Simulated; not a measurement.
## TlSe3F (built on the sites of a database entry of TlIO3): phonon inputs changed

Aim: a phonon run on TlSe3F (built on the sites of a database entry of TlIO3) at the usual settings, then tests of other inputs against it.

Method: DFT PBEsol, scalar-relativistic, plane waves, PAW.

The structure was built from a prototype and need not be the compound's stable phase.

### Step 1. The starting structure

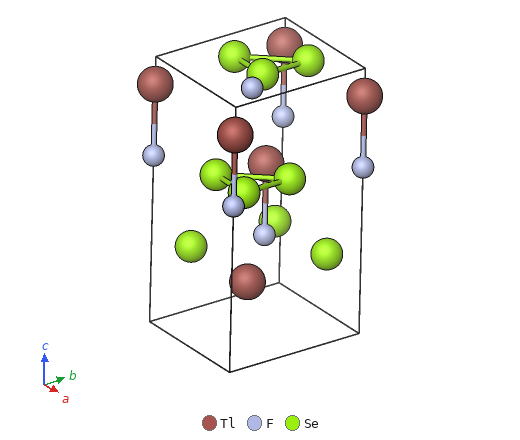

The starting structure, seen slightly off an axis (thallium brown, fluorine light blue, selenium green). This picture shows the conventional cell, with its axes. Bonds to atoms that aren't drawn are left out. Some periodic images of atoms are drawn too.

### Step 2. Modes at Γ

The cell comes from relaxations at this level that are not shown. The zone centre comes first: it holds the modes that light can see, as far as symmetry allows. The response to a homogeneous field gives the Born charges and the dielectric tensor.

Contents of input.yaml:

```yaml
crystal:
  lattice:
    - [3.4285232222, 1.9794570636, 2.961194869]
    - [-3.4285232222, 1.9794570636, 2.961194869]
    - [0.0, -3.9589193521, 2.9611913764]
  atoms:
    - { symbol: Tl, position: [-0.104526883, -0.104526883, -0.104526883] }
    - { symbol: F, position: [0.6268922782, 0.6268922782, 0.6268922782] }
    - { symbol: Se, position: [1.0372437745, 0.3890454202, 0.3890454202] }
    - { symbol: Se, position: [0.3890454202, 1.0372437745, 0.3890454202] }
    - { symbol: Se, position: [0.3890454202, 0.3890454202, 1.0372437745] }
kpoints:
  mp_grid: { grid: [6, 6, 6] }
hamiltonian:
  xc: pbesol
scf:
  occupations: { method: fixed }
output:
  eigenvalues: true
phonons:
  method: dfpt
  dielectric: true
  rigid_motions: translations
```

Run with:

```bash
dft run input.yaml --threads 8 --pin off --max-ram 14336MiB --backend cpu --events-out ev --progress --plain --runs-dir out
```

Numbers of over 12 decimals in the logs are rounded to 6 here.

Output:

```text
Engine: dft, x86_64-unknown-linux-gnu
Pseudopotentials: kind: paw
Pseudopotential: Tl, paw, valence charge 13, recommended cutoff 420 eV (normal), Tl.paw
Pseudopotential: F, paw, valence charge 7, recommended cutoff 420 eV (normal), F.paw
Pseudopotential: Se, paw, valence charge 16, recommended cutoff 420 eV (normal), Se.paw
Functional definition: PBEsol
  exchange = pbesol_x
  correlation = pbesol_c
Crystal: 5 atoms, lattice volume = 120.579 Å³
Basis set: ecut = 420 eV, 2361 PW (Γ), exchange–correlation on 72×72×72 points (8 copies of the dense FFT grid, shifted against one another)
Bands: 41, of which v1, the nominal top of the filled ones, is band 34 counted from 1 (33 counted from 0)
Symmetry: 6 space group operations
k-points: 112 of 216 (irreducible under 1 space group operation, time reversal used)
Non-local potential: Tl, projectors of the file, l = 0: 2, l = 1: 2, l = 2: 2, l = 3: 1
Non-local potential: F, projectors of the file, l = 0: 2, l = 1: 2, l = 2: 1
Non-local potential: Se, projectors of the file, l = 0: 2, l = 1: 2, l = 2: 3, l = 3: 1
PAW form: soft (Blöchl's): semilocal exchange-correlation on the pseudo side does not see the compensation charge
PAW frozen core: Tl, regenerated for the run's functional, and the local potential with it (the file was generated under x = pbe(κ = 0.804, μ = 0.219515), c = pbe(β = 0.066725))
PAW frozen core: F, regenerated for the run's functional, and the local potential with it (the file was generated under x = pbe(κ = 0.804, μ = 0.219515), c = pbe(β = 0.066725))
PAW frozen core: Se, regenerated for the run's functional, and the local potential with it (the file was generated under x = pbe(κ = 0.804, μ = 0.219515), c = pbe(β = 0.066725))
PAW one-centre angular grid: Tl, 590 points (default); XC on 64 Gauss nodes
PAW one-centre angular grid: F, 110 points (default); XC on 64 Gauss nodes
PAW one-centre angular grid: Se, 590 points (default); XC on 64 Gauss nodes
Initial density: superposition of atomic densities (neutral atoms: chi_scale 0, normalization atom), corrected by the library's trained network
Initial wavefunctions: pseudopotential atomic-orbital guess
Functional: x = pbesol(κ = 0.804, μ = 0.123457), c = pbesol(β = 0.046)
SCF iter   1: F=—  HF=-28367.598324 eV  |F-HF|=—  |Δ(HF+E_count)|=         —  Δρ=1.22e-2  dr2=1.63e-1  ethr=1.77e-3  ⟨swp⟩=5.0  Hψ=15779  notcnv=0  defer=530
preconditioner: auto → Resta (q_TF=auto, 2.480 Å⁻¹)  ε∞=4.7  [insulator: Δε(μ)=0.363 eV  Ē_g=10.566 eV  n_scr=26 (ndim 8)  ℏωp=20.3 eV  f_vac=0.039  ε∞_Penn≈4.7]
SCF iter   2: F=—  HF=-28367.568285 eV  |F-HF|=—  |Δ(HF+E_count)|=   3.00e-2  Δρ=6.43e-3  dr2=3.43e-2  ethr=2.39e-4  ⟨swp⟩=2.0  Hψ=7862  notcnv=0  defer=538
SCF iter   3: F=—  HF=-28367.561828 eV  |F-HF|=—  |Δ(HF+E_count)|=   6.46e-3  Δρ=2.10e-3  dr2=7.19e-3  ethr=5.05e-5  ⟨swp⟩=2.0  Hψ=6848  notcnv=0  defer=544
SCF iter   4: F=—  HF=-28367.560308 eV  |F-HF|=—  |Δ(HF+E_count)|=   1.52e-3  Δρ=4.68e-4  dr2=4.57e-4  ethr=1.06e-5  ⟨swp⟩=2.0  Hψ=6727  notcnv=0  defer=553
SCF iter   5: F=—  HF=-28367.560328 eV  |F-HF|=—  |Δ(HF+E_count)|=   2.05e-5  Δρ=1.42e-4  dr2=2.60e-5  ethr=6.72e-7  ⟨swp⟩=2.2  Hψ=8266  notcnv=0  defer=506
SCF iter   6: F=—  HF=-28367.560337 eV  |F-HF|=—  |Δ(HF+E_count)|=   8.51e-6  Δρ=4.54e-5  dr2=2.15e-6  ethr=3.82e-8  ⟨swp⟩=2.0  Hψ=8288  notcnv=0  defer=112
SCF iter   7: F=—  HF=-28367.560337 eV  |F-HF|=—  |Δ(HF+E_count)|=   2.06e-7  Δρ=1.01e-5  dr2=1.04e-7  ethr=3.15e-9  ⟨swp⟩=2.0  Hψ=8288  notcnv=0  defer=112
SCF iter   8: F=—  HF=-28367.560337 eV  |F-HF|=—  |Δ(HF+E_count)|=   1.19e-7  Δρ=2.23e-6  dr2=6.12e-9  ethr=1.53e-10  ⟨swp⟩=2.0  Hψ=6406  notcnv=0  defer=112
SCF iter   9: F=—  HF=-28367.560337 eV  |F-HF|=—  |Δ(HF+E_count)|=   5.94e-9  Δρ=5.08e-7  dr2=4.22e-10  ethr=9.00e-12  ⟨swp⟩=2.0  Hψ=6456  notcnv=0  defer=112
SCF iter  10: F=-28367.560337 eV  HF=-28367.560337 eV  |F-HF|=1.09e-11  |Δ(HF+E_count)|=  2.07e-10  Δρ=1.39e-7  dr2=2.97e-11  ethr=1.00e-12  ⟨swp⟩=11.9  Hψ=26686  notcnv=0
SCF 1 converged in 10 iterations: F = -28367.560337 eV  dr2 = 2.97e-11
  greatest PAW one-centre occupation: 1.000 electrons in one spin orbital (limit 2), on the Se atom at site 3 (counted from 0), in its partial waves of l = 2
NSCF: frozen V_eff on 30 k-points
DFPT response loops at Γ: preconditioner auto → Resta (q_TF=auto, 2.480 Å⁻¹)  ε∞=14.7 (no band partly filled); β = 1.00, the filter's whole step (`scf.mixing.beta` (0.50) is not read by the response loops at its default; to damp them type it under 1.00, their step now; it binds the ground state too); Broyden in place of MSR1
── the response to a field inside a basis, on 10×10×10 k-points: an SCF that follows is theirs, and a resumed run solves both again ──
Bands: 35, of which v1, the nominal top of the filled ones, is band 34 counted from 1 (33 counted from 0)
k-points: 110 of 1000 (time reversal used)
Initial density: handed on by an earlier stage of this run
Initial wavefunctions: pseudopotential atomic-orbital guess (no wavefunctions were taken with the density)
Eigensolver: Dense (110 Hₖ)
SCF iter   1: F=—  HF=-28367.529812 eV  |F-HF|=—  |Δ(HF+E_count)|=         —  Δρ=2.63e-4  dr2=2.32e-5  ethr=1.00e-1
preconditioner: auto → Resta (q_TF=auto, 2.480 Å⁻¹)  ε∞=7.9  [insulator: Δε(μ)=0.338 eV  Ē_g=7.714 eV  n_scr=26 (ndim 8)  ℏωp=20.3 eV  f_vac=0.032  ε∞_Penn≈7.9]
SCF iter   2: F=—  HF=-28367.529815 eV  |F-HF|=—  |Δ(HF+E_count)|=   3.05e-6  Δρ=1.01e-4  dr2=1.04e-5  ethr=3.41e-8
SCF iter   3: F=—  HF=-28367.529816 eV  |F-HF|=—  |Δ(HF+E_count)|=   9.61e-7  Δρ=6.10e-5  dr2=1.66e-6  ethr=1.53e-8
SCF iter   4: F=—  HF=-28367.529817 eV  |F-HF|=—  |Δ(HF+E_count)|=   9.99e-7  Δρ=1.92e-5  dr2=2.29e-7  ethr=2.44e-9
SCF iter   5: F=-28367.529817 eV  HF=-28367.529817 eV  |F-HF|=1.58e-9  |Δ(HF+E_count)|=   1.22e-7  Δρ=3.71e-6  dr2=1.37e-8  ethr=3.37e-10
SCF 1 converged in 5 iterations: F = -28367.529817 eV  dr2 = 1.37e-8
DFPT response loops at Γ: preconditioner auto → Resta (q_TF=auto, 2.480 Å⁻¹)  ε∞=13.3 (no band partly filled); β = 1.00, the filter's whole step (`scf.mixing.beta` (0.50) is not read by the response loops at its default; to damp them type it under 1.00, their step now; it binds the ground state too); Broyden in place of MSR1
WARN: field response: ε∞ stands inside a basis, on 10×10×10 points; the force constants stand on the 6×6×6 k-mesh, whose period is 11.12 times the interband length at k = (0.0000, -0.5000, -0.5000), direct gap 0.558 eV, under 14: take them and everything formed from them as unconverged, and compare with a denser kpoints.mp_grid
SCF converged after 10 iterations
Free energy (F): -28367.560337 eV
Harris-Foulkes:  -28367.560337 eV  (|F-HF|=1.09e-11)
Internal energy: -28367.560337 eV  (E = F + TS)
E sigma→0 (E₀):  -28367.560337 eV
Fermi energy:    7.250295 eV
--- Per-component energies (eV) ---
  E_band       = -1259.093947
  E_kinetic    = 888.042585
  E_local      = -9302.268691  (includes V_loc(G=0)·N_el)
  E_nonlocal   = -1379.939394
  E_hartree    = 4378.509808
  E_xc         = -614.933340
  E_vxc        = -534.212371  (∫ρ·V_xc dr)
  E_paw        = -15814.930520  (= ΣΔE_a)
  E_vpaw       = 312.263978  (= ΣTr[D̂ρ^β])
  E_aug_tail   = 0.000262  (compensation charges beyond the density's cutoff)
  E_ewald      = -6525.147107
  E_core_change = 3.106059  (= ΣΔE_core)
  E_smearing   = -0.000000  (= −TS)
  E_closure    = 0.000000  (closes the sum)
  Σ components = -28367.560337   (vs F -28367.560337, Δ=0.00e0)
--- Band table (eV; the first three rows and the last of 112) ---
  k-point 0: bands = [... 30 lower, 4.1261, 5.1715, 5.9349, 5.9349, 7.6674, 9.1724, 9.1724, 12.3355, ... 3 higher]
  k-point 1: bands = [... 30 lower, 4.4810, 5.1154, 5.7807, 6.1211, 7.6631, 9.2238, 9.2249, 11.5861, ... 3 higher]
  k-point 2: bands = [... 30 lower, 4.6363, 5.2491, 5.5542, 6.4898, 7.5838, 9.2457, 9.3023, 10.6822, ... 3 higher]
  k-point 111: bands = [... 30 lower, 4.3802, 4.9185, 7.2503, 7.2503, 8.7328, 9.3882, 9.3882, 11.5890, ... 3 higher]
--- Phonons (Γ-DFPT): 6 representative perturbations + reference, on 112 of 216 k-points (Σ response iterations 21) ---
  k mesh reduced under 1 symmetry operation, with k and −k counted as one. Each operation leaves every solved perturbation unchanged. A smaller set is not considered because the run solves the response to a homogeneous field
  ASR residual: 8.456e-5 → 0.000e0 eV/Å²; symmetrization residual: 2.737e-4 eV/Å²
  ASR residual per site (eV/Å²): 8.46e-5 8.30e-6 2.93e-5 2.93e-5 2.93e-5
  Γ frequencies (cm⁻¹): 0.00 0.00 0.00 18.89 18.89 42.15 45.59 45.88 45.88 96.23 96.23 194.34 194.34 237.27 296.58
  ε∞ (high-frequency dielectric tensor):
       13.047474     0.000000     0.000000
        0.000000    13.047474    -0.000003
        0.000000    -0.000003    17.501135
  ε⁰ (static dielectric tensor: ions relaxed, cell fixed):
      163.192943     0.000000     0.000000
        0.000000   163.192943     0.000080
        0.000000     0.000080    27.580654
  ε⁰ − ε∞ (ionic part):
      150.145470     0.000000     0.000000
        0.000000   150.145470     0.000082
        0.000000     0.000082    10.079519
  softest optical mode at Γ: 18.89 cm⁻¹; the repairs (sum rule, projections) moved no ω² at Γ by more than (7.67 cm⁻¹)²
  Born effective charges Z* (e; rows j = field, columns β = displacement):
    site 0:
         1.71951   -0.00000    0.00000
         0.00000    1.71951   -0.00000
        -0.00000   -0.00000    3.52855
    site 1:
        -2.41006    0.00000   -0.00000
         0.00000   -2.41006   -0.00000
        -0.00000   -0.00000   -1.92322
    site 2:
         0.84450    1.06402    0.81668
         1.06402   -0.38413    0.47151
         1.89435    1.09370   -0.53511
    site 3:
         0.84450   -1.06402   -0.81668
        -1.06402   -0.38413    0.47151
        -1.89435    1.09370   -0.53511
    site 4:
        -0.99845   -0.00000    0.00000
        -0.00000    1.45882   -0.94302
        -0.00000   -2.18740   -0.53511
  Z* charge neutrality: 7.132e-3 e pre-enforcement
  solved inside a basis spanned on kpoints, on 10×10×10 k-points, its susceptibility summed on 12×12×12: ε∞ is read to err by 7.9e-2, Z* by 2.6e-2 e (field_mesh: kpoints solves on kpoints); Z* is corrected for what the basis lacks
  optical modes at Γ without the LO–TO term, one row a degenerate level:
      ω (cm⁻¹)  modes    IR ((D/Å)²/amu)
         18.89      2             5.5667
         42.15      1             0.0000
         45.59      1             0.9364
         45.88      2             0.0010
         96.23      2            12.6618
        194.34      2             0.0632
        237.27      1             1.9452
        296.58      1             7.4599
  optical modes at Γ + LO–TO along q̂ = [1.0000, 0.0000, 0.0000]:
      ω (cm⁻¹)  modes    IR ((D/Å)²/amu)
         18.89      1             2.7834
         42.15      1             0.0000
         45.43      1             0.3972
         45.59      1             0.9364
         45.88      1             0.0005
         46.00      1             0.1137
         96.23      1             6.3309
        140.96      1             8.5476
[...]
optical modes at Γ + LO–TO along q̂ = [0.0000, 1.0000, 0.0000]:
      ω (cm⁻¹)  modes    IR ((D/Å)²/amu)
[...]
194.34      1             0.0316
        194.53      1             0.0879
        237.27      1             1.9452
        296.58      1             7.4599
  optical modes at Γ + LO–TO along q̂ = [0.0000, 0.0000, 1.0000]:
      ω (cm⁻¹)  modes    IR ((D/Å)²/amu)
         18.89      2             5.5667
         42.15      1             0.0000
         45.88      2             0.0010
         54.03      1             0.7382
         96.23      2            12.6618
        194.34      2             0.0632
        240.61      1             1.2637
        309.80      1             8.3395
```

Elapsed: 35 s, on 8 threads of AMD EPYC 9R45, shared host; peak memory 2.5 GiB.

The column dr2 measures how far the density is from self-consistency, as an energy; F and HF (Harris–Foulkes) agree once it is small.

This step gave:

| Item | Value |
| --- | --- |
| gap on the k-mesh | 0.2787 eV |
| volume per atom | 24.12 Å³ |
| sum-rule residual before enforcement | 8.46e-5 eV/Å² |
| miss of the charge sum rule | 0.007132 e |
| estimated error of the dielectric tensor | 0.07939 |
| estimated error of the Born charges | 0.02632 e |
| point group | 3m |
| highest optical mode at the zone centre (no LO-TO term) | 296.6 cm⁻¹ |
| lowest optical zone-centre mode | 18.89 cm⁻¹ |
| mean high-frequency dielectric constant | 14.53 |
| largest Born charge (third of the trace) | 2.323 e |
| mean static dielectric constant | 118.0 |
| top of the zone-centre spectrum with the field | 309.8 cm⁻¹ |

Without the LO-TO term. Patterns of degenerate modes are one choice out of their space. The modes at Γ (shares of kinetic energy by element, %):

| mode | frequency (cm⁻¹) | symmetry | Tl % | F % | Se % |
| --- | --- | --- | --- | --- | --- |
| 1 | 0.0 | acoustic | 44 | 4 | 51 |
| 2 | 0.0 | acoustic | 44 | 4 | 51 |
| 3 | 0.0 | acoustic | 44 | 4 | 51 |
| 4 | 18.9 | E | 10 | 45 | 45 |
| 5 | 18.9 | E | 10 | 45 | 45 |
| 6 | 42.1 | A2 | 0 | 0 | 100 |
| 7 | 45.6 | A1 | 51 | 1 | 48 |
| 8 | 45.9 | E | 45 | 1 | 53 |
| 9 | 45.9 | E | 45 | 1 | 53 |
| 10 | 96.2 | E | 0 | 40 | 60 |
| 11 | 96.2 | E | 0 | 40 | 60 |
| 12 | 194.3 | E | 0 | 9 | 91 |
| 13 | 194.3 | E | 0 | 9 | 91 |
| 14 | 237.3 | A1 | 4 | 83 | 13 |
| 15 | 296.6 | A1 | 1 | 12 | 88 |

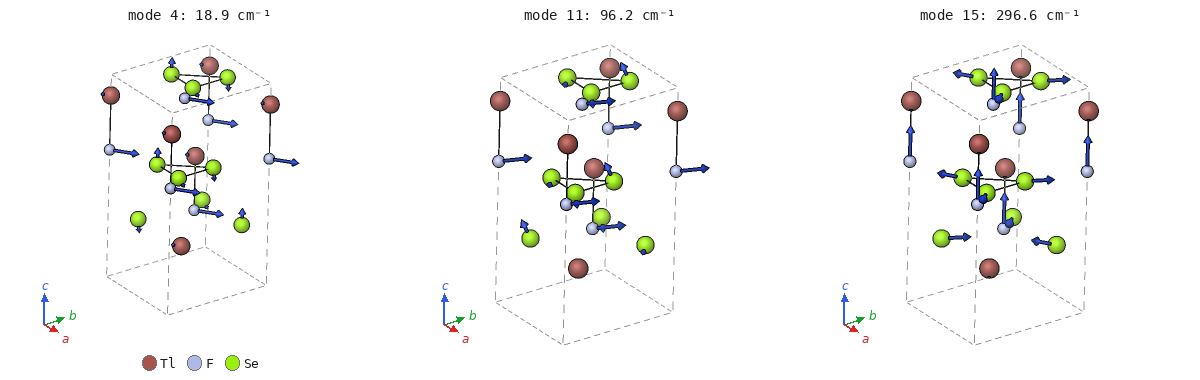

Displacement patterns of modes 4, 11 and 15 at Γ; arrows are exaggerated. Bonds to atoms that aren't drawn are left out. Some periodic images of atoms are drawn too.

Before it was imposed, the acoustic sum rule was missed by 8.5e-5 eV/Å² and the charge sum rule by 0.0071 e. Small misses are needed for a sound result but don't prove that mesh and cutoff are converged. The lowest optical mode is real, 18.9 cm⁻¹.

The log warns of the k mesh: “the force constants stand on the 6×6×6 k-mesh, whose period is 11.12 times the interband length at k = (0.0000, -0.5000, -0.5000), direct gap 0.558 eV, under 14: take them and everything formed from them as unconverged”.

(Continued in part 2 of 3.)

[Logs are printed without paths, hosts, clocks, repeated set-up lines and the standing remarks that a program may print on its own settings, such as how far it seeks lower states.]

[Hosts, paths, dates, database ids (printed as entryN), source tags and the programs' standing remarks are cut or masked in the printed files.]
